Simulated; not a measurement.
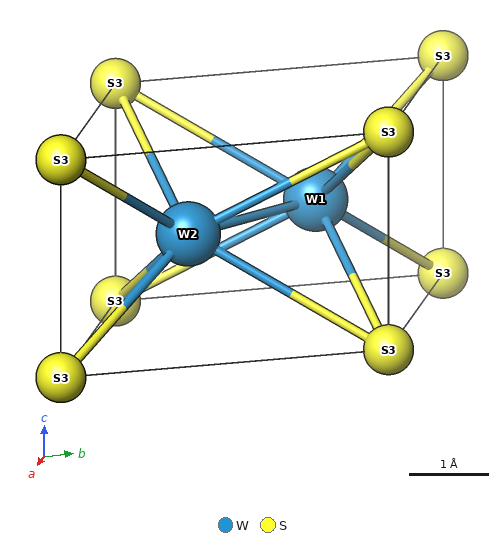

**Figure 1.** The starting structure (ball-and-stick view of the cell of the calculation, seen at an oblique angle; atoms are numbered from 1 in the order of the input).

Geometry relaxation, with input and output: W2S

System: W2S (P6/mmm, 3 atoms in the cell).
Method: DFT, PBE, plane waves, norm-conserving potentials, no spin polarisation.

The structure was built on a prototype by a generator; it need not be a known phase. Figures and captions count atoms from 1; the log counts them from 0 in places.

### What the program printed
```
Engine: dft, aarch64-unknown-linux-gnu
Pseudopotentials: kind: nc
Pseudopotential: W, nc, valence charge 14, recommended cutoff 1006.821291 eV (normal), W.nc.paw (PseudoDojo's, or run here from an input of PseudoDojo's; its table is named by hamiltonian.pseudopotentials.accuracy)
Pseudopotential: S, nc, valence charge 6, recommended cutoff 770 eV (normal), S.nc.paw (PseudoDojo's, or run here from an input of PseudoDojo's; its table is named by hamiltonian.pseudopotentials.accuracy)
Functional definition: PBE
  parameter kappa = 0.804
  parameter beta = 0.06672455060314922
  exchange = pbe_x(kappa = kappa, mu = beta*pi^2/3)
  correlation = pbe_c(beta = beta)
Crystal: 3 atoms, lattice volume = 49.822 Å³
Basis set: ecut = 1006.821291 eV, 3633 PW (Γ), exchange–correlation on 144×144×90 points (27 copies of the dense FFT grid, shifted against one another)
Bands: 21, of which v1, the nominal top of the filled ones, is band 17 counted from 1 (16 counted from 0)
Symmetry: 24 space group operations
Space group: P6/mmm (ITA 191), of the structure as read, at distance tolerance 3.7e-5 Å
k-points: 171 of 2304
Non-local potential: W, projectors of the file, l = 0: 2, l = 1: 2, l = 2: 2, l = 3: 2
Non-local potential: S, projectors of the file, l = 0: 2, l = 1: 2, l = 2: 2
Initial density: superposition of atomic densities (chi_scale 0.1, normalization cell, long waves kept (reshape's long-wave potential 0.00 eV rms))
Initial wavefunctions: pseudopotential atomic-orbital guess
Functional: x = pbe(κ = 0.804, μ = 0.2195149727645171), c = pbe(β = 0.06672455060314922)
SCF iter   1: F=—  HF=-4424.472040 eV  |F-HF|=—  |Δ(HF+E_count)|=         —  Δρ=6.11e-2  dr2=2.26e0  ethr=3.10e-3  ⟨swp⟩=6.0  Hψ=17005  notcnv=0
preconditioner: auto → none  [metal: Δε(μ)=0.021 eV  Ē_g=5.854 eV  σ=0.100 eV  W_gap=0.12  n_scr=8 (ndim 8)  ℏωp=22.3 eV  f_vac=0.000  D(μ)=2.56/eV (n_scr^D=26)  sad-step TF]
SCF iter   2: F=—  HF=-4424.110744 eV  |F-HF|=—  |Δ(HF+E_count)|=   3.61e-1  Δρ=3.45e-2  dr2=4.54e-1  ethr=3.10e-3  ⟨swp⟩=2.1  Hψ=5445  notcnv=0  defer=14
SCF iter   3: F=—  HF=-4424.095825 eV  |F-HF|=—  |Δ(HF+E_count)|=   1.49e-2  Δρ=1.76e-2  dr2=4.26e-1  ethr=1.33e-3  ⟨swp⟩=3.4  Hψ=6979  notcnv=0  defer=18
SCF iter   4: F=—  HF=-4424.017383 eV  |F-HF|=—  |Δ(HF+E_count)|=   7.84e-2  Δρ=3.18e-3  dr2=3.88e-3  ethr=1.25e-3  ⟨swp⟩=2.5  Hψ=5610  notcnv=0  defer=20
SCF iter   5: F=—  HF=-4424.017108 eV  |F-HF|=—  |Δ(HF+E_count)|=   2.75e-4  Δρ=5.38e-4  dr2=8.55e-5  ethr=1.14e-5  ⟨swp⟩=2.1  Hψ=5639  notcnv=0  defer=14
SCF iter   6: F=—  HF=-4424.017107 eV  |F-HF|=—  |Δ(HF+E_count)|=   1.05e-6  Δρ=1.48e-4  dr2=6.78e-6  ethr=2.51e-7  ⟨swp⟩=2.7  Hψ=6623  notcnv=0  defer=14
SCF iter   7: F=—  HF=-4424.017107 eV  |F-HF|=—  |Δ(HF+E_count)|=   2.59e-7  Δρ=2.44e-5  dr2=1.16e-7  ethr=1.99e-8  ⟨swp⟩=2.3  Hψ=5436  notcnv=0  defer=14
SCF iter   8: F=-4424.017107 eV  HF=-4424.017107 eV  |F-HF|=7.93e-10  |Δ(HF+E_count)|=   1.04e-8  Δρ=3.65e-6  dr2=2.40e-9  ethr=2.94e-10  ⟨swp⟩=6.7  Hψ=18625  notcnv=0
SCF 1 converged in 8 iterations: F = -4424.017107 eV  dr2 = 2.40e-9
relax step   1: F+E_penalty+E_count = -4424.01710689 eV  Δ(F+E_penalty+E_count) = +0.000e0 eV  max|allowed force component| = 4.441e-16 eV/Å  Δτ_max = 0.0000 Å  P = +0.258 GPa  Ω = 49.822 Å³  (8 SCF iters, dr2 threshold 1.00e-7 eV, accepted)
Crystal: 3 atoms, lattice volume = 49.882 Å³
Basis set: ecut = 1006.821291 eV, 3645 PW (Γ), exchange–correlation on 144×144×90 points (27 copies of the dense FFT grid, shifted against one another)
Initial density: handed on by an earlier stage of this run
Initial wavefunctions: those handed on with the density
iter 1 solved again at ethr=2.01e-6 eV; its pass at ethr=3.10e-3 eV (dr2=6.82e-4 eV) is discarded
SCF iter   1: F=—  HF=-4424.017518 eV  |F-HF|=—  |Δ(HF+E_count)|=         —  Δρ=1.28e-3  dr2=8.43e-4  ethr=2.01e-6  ⟨swp⟩=2.6  Hψ=24941  notcnv=0
preconditioner: auto → none  [metal: Δε(μ)=0.013 eV  Ē_g=5.951 eV  σ=0.100 eV  W_gap=0.07  n_scr=8 (ndim 8)  ℏωp=22.3 eV  f_vac=0.000  D(μ)=2.43/eV (n_scr^D=26)]
SCF iter   2: F=—  HF=-4424.017244 eV  |F-HF|=—  |Δ(HF+E_count)|=   2.73e-4  Δρ=4.46e-4  dr2=6.54e-5  ethr=2.01e-6  ⟨swp⟩=2.5  Hψ=5859  notcnv=0
SCF iter   3: F=—  HF=-4424.017258 eV  |F-HF|=—  |Δ(HF+E_count)|=   1.34e-5  Δρ=3.44e-4  dr2=1.34e-4  ethr=1.92e-7  ⟨swp⟩=2.2  Hψ=5648  notcnv=0
SCF iter   4: F=—  HF=-4424.017235 eV  |F-HF|=—  |Δ(HF+E_count)|=   2.29e-5  Δρ=1.20e-4  dr2=3.25e-6  ethr=1.92e-7  ⟨swp⟩=2.0  Hψ=4968  notcnv=0
SCF iter   5: F=-4424.017235 eV  HF=-4424.017235 eV  |F-HF|=5.07e-9  |Δ(HF+E_count)|=   4.70e-7  Δρ=1.61e-5  dr2=6.36e-8  ethr=8.82e-10  ⟨swp⟩=4.2  Hψ=17363  notcnv=0
SCF 2 converged in 5 iterations: F = -4424.017235 eV  dr2 = 6.36e-8
relax step   2: F+E_penalty+E_count = -4424.01723510 eV  Δ(F+E_penalty+E_count) = -1.282e-4 eV  max|allowed force component| = 4.564e-16 eV/Å  Δτ_max = 0.0000 Å  P = -0.189 GPa  Ω = 49.882 Å³  energy of the carried Pulay correction = -2.748e-5 eV  (5 SCF iters, dr2 threshold 3.00e-7 eV, accepted)
Crystal: 3 atoms, lattice volume = 49.865 Å³
iter 1 solved again at ethr=3.91e-7 eV; its pass at ethr=3.10e-3 eV (dr2=1.33e-4 eV) is discarded
SCF iter   1: F=—  HF=-4424.017998 eV  |F-HF|=—  |Δ(HF+E_count)|=         —  Δρ=6.00e-4  dr2=1.86e-4  ethr=3.91e-7  ⟨swp⟩=3.0  Hψ=25087  notcnv=0
preconditioner: auto → none  [metal: Δε(μ)=0.010 eV  Ē_g=5.956 eV  σ=0.100 eV  W_gap=0.06  n_scr=8 (ndim 8)  ℏωp=22.3 eV  f_vac=0.000  D(μ)=2.50/eV (n_scr^D=26)]
SCF iter   2: F=—  HF=-4424.017935 eV  |F-HF|=—  |Δ(HF+E_count)|=   6.34e-5  Δρ=1.85e-4  dr2=6.56e-6  ethr=3.91e-7  ⟨swp⟩=2.5  Hψ=5827  notcnv=0
SCF iter   3: F=—  HF=-4424.017935 eV  |F-HF|=—  |Δ(HF+E_count)|=   1.53e-7  Δρ=7.66e-5  dr2=1.84e-6  ethr=8.82e-10  ⟨swp⟩=8.0  Hψ=20638  notcnv=0
SCF iter   4: F=—  HF=-4424.017936 eV  |F-HF|=—  |Δ(HF+E_count)|=   5.08e-7  Δρ=5.41e-5  dr2=3.09e-6  ethr=5.43e-9  ⟨swp⟩=2.2  Hψ=5183  notcnv=0
SCF iter   5: F=-4424.017935 eV  HF=-4424.017935 eV  |F-HF|=1.84e-9  |Δ(HF+E_count)|=   4.97e-7  Δρ=7.20e-6  dr2=9.81e-9  ethr=8.82e-10  ⟨swp⟩=4.0  Hψ=15818  notcnv=0
SCF 3 converged in 5 iterations: F = -4424.017935 eV  dr2 = 9.81e-9
relax step   3: F+E_penalty+E_count = -4424.01793516 eV  Δ(F+E_penalty+E_count) = -7.001e-4 eV  max|allowed force component| = 3.577e-16 eV/Å  Δτ_max = 0.0000 Å  P = -0.020 GPa  Ω = 49.865 Å³  energy of the carried Pulay correction = -1.796e-5 eV  (5 SCF iters, dr2 threshold 3.00e-7 eV, accepted)
Initial wavefunctions: pseudopotential atomic-orbital guess (no wavefunctions were taken with the density)
iter 1 solved again at ethr=3.69e-8 eV; its pass at ethr=3.10e-3 eV (dr2=1.25e-5 eV) is discarded
SCF iter   1: F=—  HF=-4424.017957 eV  |F-HF|=—  |Δ(HF+E_count)|=         —  Δρ=8.76e-6  dr2=1.19e-8  ethr=3.69e-8  ⟨swp⟩=4.7  Hψ=31625  notcnv=0
preconditioner: auto → none  [metal: Δε(μ)=0.011 eV  Ē_g=5.956 eV  σ=0.100 eV  W_gap=0.06  n_scr=8 (ndim 8)  ℏωp=22.3 eV  f_vac=0.000  D(μ)=2.49/eV (n_scr^D=26)]
SCF iter   2: F=—  HF=-4424.017954 eV  |F-HF|=—  |Δ(HF+E_count)|=   2.28e-6  Δρ=4.60e-6  dr2=7.81e-9  ethr=3.51e-11  ⟨swp⟩=3.1  Hψ=7815  notcnv=0
SCF iter   3: F=—  HF=-4424.017954 eV  |F-HF|=—  |Δ(HF+E_count)|=   1.66e-9  Δρ=3.37e-6  dr2=6.83e-9  ethr=2.30e-11  ⟨swp⟩=2.1  Hψ=5095  notcnv=0
SCF iter   4: F=—  HF=-4424.017954 eV  |F-HF|=—  |Δ(HF+E_count)|=  1.57e-10  Δρ=5.57e-7  dr2=4.71e-11  ethr=2.01e-11  ⟨swp⟩=2.0  Hψ=4711  notcnv=0
SCF iter   5: F=-4424.017954 eV  HF=-4424.017954 eV  |F-HF|=5.46e-12  |Δ(HF+E_count)|=  4.64e-11  Δρ=1.18e-7  dr2=5.02e-12  ethr=1.00e-12  ⟨swp⟩=7.8  Hψ=21797  notcnv=0
SCF 4 converged in 5 iterations: F = -4424.017954 eV  dr2 = 5.02e-12
relax step   4: F+E_penalty+E_count = -4424.01795437 eV  Δ(F+E_penalty+E_count) = -1.921e-5 eV  max|allowed force component| = 2.961e-16 eV/Å  Δτ_max = 0.0000 Å  P = -0.020 GPa  Ω = 49.865 Å³  stress off target by 2.54e-2 GPa  SCF on the basis re-selected at this cell (its energy is not comparable with the rows above)  (5 SCF iters)
```

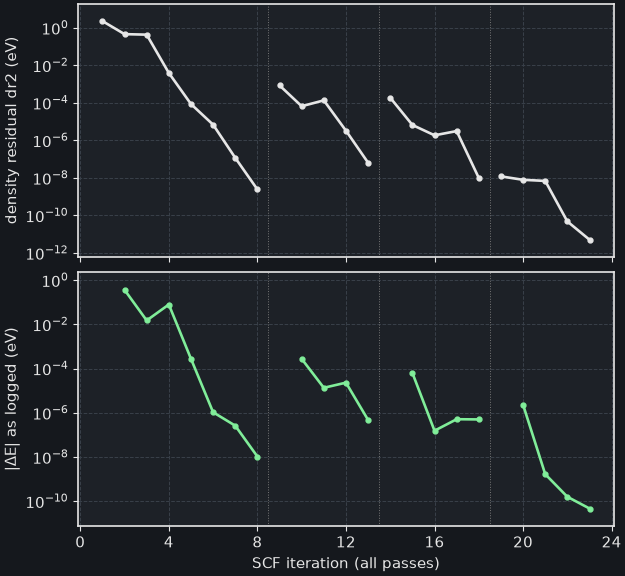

**Figure 2.** Convergence of the self-consistent field: density residual dr2 and size of the energy change against the SCF iteration. The dotted lines part the SCF passes of the relaxation: geometry steps, rejected trials and re-solves on a re-selected basis. The passes take 8, 5, 5 and 5 iterations.

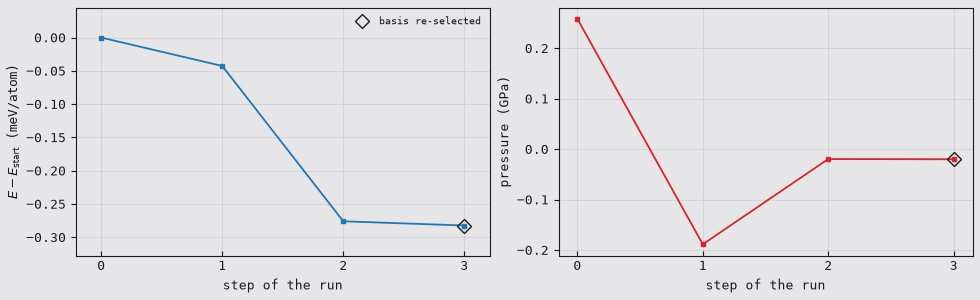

**Figure 3.** Progress of the relaxation, step by step (the first geometry is step 0 here and step 1 in the log). After 2 geometry steps the energy has fallen by 0.3 meV per atom. All forces vanish by symmetry, so only the cell relaxes. The pressure goes from 0.26 to −0.02 GPa. No atom moves by more than 0.005 Å relative to the cell. A last SCF at the same geometry on a re-selected plane-wave basis shifts the energy by next to nothing (0.0 meV per atom).

```
basis re-selected at this cell: Δ(F+E_penalty+E_count) = -1.921e-5 eV, ΔP = -0.000 GPa vs the last step (what re-selecting the basis moved, of the pressure what is left beyond the Pulay correction that the steps carried, after the strain that the cell walked since its last selection, with what the two solves' SCF thresholds leave and, on support functions, any second-order correction that the steps lacked; it is no measure of the basis error at this ecutwfc). This SCF's stress stands 2.54e-2 GPa from its target on what of the cell is left free (relax.cell.stress_tol is 5.00e-2 GPa) and its largest allowed force component is 2.96e-16 eV/Å (relax.f_tol is 5.00e-3 eV/Å): within both
SCF converged after 5 iterations
Free energy (F): -4424.017954 eV
Harris-Foulkes:  -4424.017954 eV  (|F-HF|=5.46e-12)
Internal energy: -4424.005517 eV  (E = F + TS)
E sigma→0 (E₀):  -4424.011735 eV
Entropy (-TS):   -0.012438 eV (-4.146 meV/atom)
Fermi energy:    17.487676 eV
--- Per-component energies (eV) ---
  E_band       = -240.972132
  E_kinetic    = 1213.151112
  E_local      = -2704.433601  (includes V_loc(G=0)·N_el)
  E_nonlocal   = 724.116594
  E_hartree    = 614.048770
  E_xc         = -986.089850
  E_vxc        = -701.903740  (∫ρ·V_xc dr)
  E_ewald      = -3284.798541
  E_smearing   = -0.012438  (= −TS)
  E_closure    = -0.000000  (closes the sum)
  Σ components = -4424.017954   (vs F -4424.017954, Δ=0.00e0)
--- Forces (eV/Å), atoms counted from 1 ---
  atom   1  W      0.00000000     0.00000000     0.00000000
  atom   2  W     -0.00000000    -0.00000000     0.00000000
  atom   3  S     -0.00000000    -0.00000000     0.00000000
  max |Σ_I F_I| component: 1.11e-16 eV/Å
--- Stress (GPa, compression-positive) ---
       -0.025418       0.000000       0.000000
        0.000000      -0.025418       0.000000
        0.000000       0.000000      -0.009232
  P = ⅓ Tr σ = -0.0200 GPa (-0.200 kbar)
--- Band table (eV; the first three rows and the last of 171) ---
  k-point 0: bands = ["-56.6237", "-56.4555", "-21.2215", "-21.2215", "-20.6309", "-20.4210", "-20.2949", "-20.2949", "2.3099", "11.5222", "11.5222", "12.5362", "14.7000", "14.9625", "16.2789", "16.2789", "17.6849", "18.1528", "18.1528", "20.5265", "20.5265"]
  k-point 1: bands = ["-56.6222", "-56.4542", "-21.2186", "-21.2186", "-20.6565", "-20.4439", "-20.2927", "-20.2927", "2.3704", "11.5649", "11.5649", "12.6965", "14.5608", "15.1460", "16.2072", "16.2072", "17.5290", "17.9334", "17.9334", "20.0754", "20.0754"]
  k-point 2: bands = ["-56.6182", "-56.4503", "-21.2104", "-21.2104", "-20.7291", "-20.5088", "-20.2865", "-20.2865", "2.5489", "11.6912", "11.6912", "13.1682", "14.1005", "15.6896", "15.9439", "15.9439", "17.2518", "17.5615", "17.5615", "19.4303", "19.4303"]
  k-point 170: bands = ["-56.5035", "-56.5035", "-21.2589", "-21.1388", "-21.1388", "-20.6976", "-20.6976", "-20.1120", "4.4741", "10.5204", "11.9476", "11.9476", "14.4229", "15.2824", "15.2824", "16.0578", "18.5342", "18.5342", "18.9037", "18.9037", "18.9824"]
--- Relaxed structure (3 steps of the walk, 3 accepted, 1 SCFs on fresh bases) ---
  F+E_penalty+E_count = -4424.01795437 eV   max|allowed force component| = 2.961e-16 eV/Å   (the final SCF, on the basis selected at the relaxed cell)
  cell:  # Å, volume = 49.8645 Å³
    - [4.498729185210455, 0.0, 0.0]
    - [-2.2493645926052275, 3.8960137591387225, 0.0]
    - [0.0, 0.0, 2.8449936936654403]
  atoms:
    - { symbol: W, position: [0.3333333333333333, 0.6666666666666666, 0.5] }
    - { symbol: W, position: [0.6666666666666665, 0.3333333333333333, 0.5] }
    - { symbol: S, position: [1.5292781952907202e-34, 7.705666904199435e-35, 0.0] }
```

### Trajectory as extended XYZ (Å, eV, eV/Å), 4 frames, from step=1 to step=4
```
3
Lattice="4.4894 0.0000 0.0000 -2.2447 3.8879 0.0000 0.0000 0.0000 2.8544" Properties=species:S:1:pos:R:3:forces:R:3 step=1 energy=-4424.01711 pressure_GPa=0.26
W     0.0000    2.5919    1.4272    0.0000   0.0000   0.0000
W     2.2447    1.2960    1.4272    0.0000   0.0000   0.0000
S     0.0000    0.0000    0.0000    0.0000   0.0000   0.0000
3
Lattice="4.5066 0.0000 0.0000 -2.2533 3.9028 0.0000 0.0000 0.0000 2.8361" Properties=species:S:1:pos:R:3:forces:R:3 step=2 energy=-4424.01724 pressure_GPa=-0.19
W     0.0000    2.6019    1.4180    0.0000   0.0000   0.0000
W     2.2533    1.3009    1.4180    0.0000   0.0000   0.0000
S     0.0000    0.0000    0.0000    0.0000   0.0000   0.0000
3
Lattice="4.4987 0.0000 0.0000 -2.2494 3.8960 0.0000 0.0000 0.0000 2.8450" Properties=species:S:1:pos:R:3:forces:R:3 step=3 energy=-4424.01793 pressure_GPa=-0.02
W     0.0000    2.5973    1.4225    0.0000   0.0000   0.0000
W     2.2494    1.2987    1.4225    0.0000   0.0000   0.0000
S     0.0000    0.0000    0.0000    0.0000   0.0000   0.0000
3
Lattice="4.4987 0.0000 0.0000 -2.2494 3.8960 0.0000 0.0000 0.0000 2.8450" Properties=species:S:1:pos:R:3:forces:R:3 step=4 energy=-4424.01795 pressure_GPa=-0.02
W     0.0000    2.5973    1.4225    0.0000   0.0000   0.0000
W     2.2494    1.2987    1.4225    0.0000   0.0000   0.0000
S     0.0000    0.0000    0.0000    0.0000   0.0000   0.0000
```

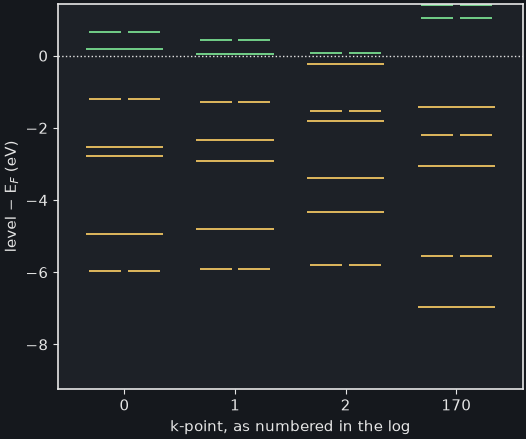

**Figure 4.** Kohn–Sham levels near the Fermi level (dotted) at the few k-points that the log prints; levels within 0.02 eV of each other stand side by side. The system is metallic on the full mesh.

This output came from the following input.

### Input file
```yaml
crystal:
  lattice:
    - [4.4893673994, 0.0, 0.0]
    - [-2.2446836997, 3.8879062148, 0.0]
    - [0.0, 0.0, 2.8544119994]
  atoms:
    - { symbol: W, position: [0.3333333333, 0.6666666667, 0.5] }
    - { symbol: W, position: [0.6666666667, 0.3333333333, 0.5] }
    - { symbol: S, position: [0.0, 0.0, 0.0] }
basis:
  xc_grid: 3
kpoints:
  mp_grid: { grid: [12, 12, 16] }
hamiltonian:
  xc: pbe
  pseudopotentials: { kind: nc, accuracy: standard }
scf:
  occupations: { method: gaussian, width: 0.1 }
output:
  forces: true
  eigenvalues: true
  stress: true
relax:
  adjacent_minimum: "off"
  f_tol: 0.005
  max_steps: 80
  cell: { stress_tol: 0.05 }
  max_displacement: 0.1
```

Launch command:
```bash
dft run input.yaml --threads 1 --pin off --max-ram 2560MiB --backend cpu --events-out ev --progress --plain --runs-dir out
```

### Results in brief

```json
{"quantity": "outcome", "value": "converged"}
{"quantity": "space group (tolerance 0.01 Å)", "value": "P6/mmm (191)"}
{"quantity": "electrons treated", "value": "34"}
{"quantity": "free energy", "value": "−4424.0180 eV"}
{"quantity": "Fermi energy", "value": "17.488 eV"}
{"quantity": "gap on the k-point mesh", "value": "none (metallic)"}
{"quantity": "pressure", "value": "−0.02 GPa"}
{"quantity": "final volume", "value": "49.86 Å³"}
{"quantity": "largest force (length of the vector) at the end", "value": "under 0.001 eV/Å"}
{"quantity": "final cell", "value": "a = 4.499 Å, b = 4.499 Å, c = 2.845 Å, α = 90.00°, β = 90.00°, γ = 120.00°"}
{"quantity": "hardware", "value": "1 thread of Arm Neoverse V1, 24 GiB of memory available, shared host"}
{"quantity": "wall time", "value": "3 min"}
{"quantity": "peak memory", "value": "0.73 GiB"}
```

### Remarks

Settings chosen away from the usual ones: basis.xc_grid set to 3; relax.f_tol set to 0.005 (from 0.01); relax.max_displacement set to 0.1; hamiltonian.pseudopotentials set to {"kind": "nc", "accuracy": "standard"}; basis.ecutwfc removed. Spin–orbit coupling is left out, which matters for W.
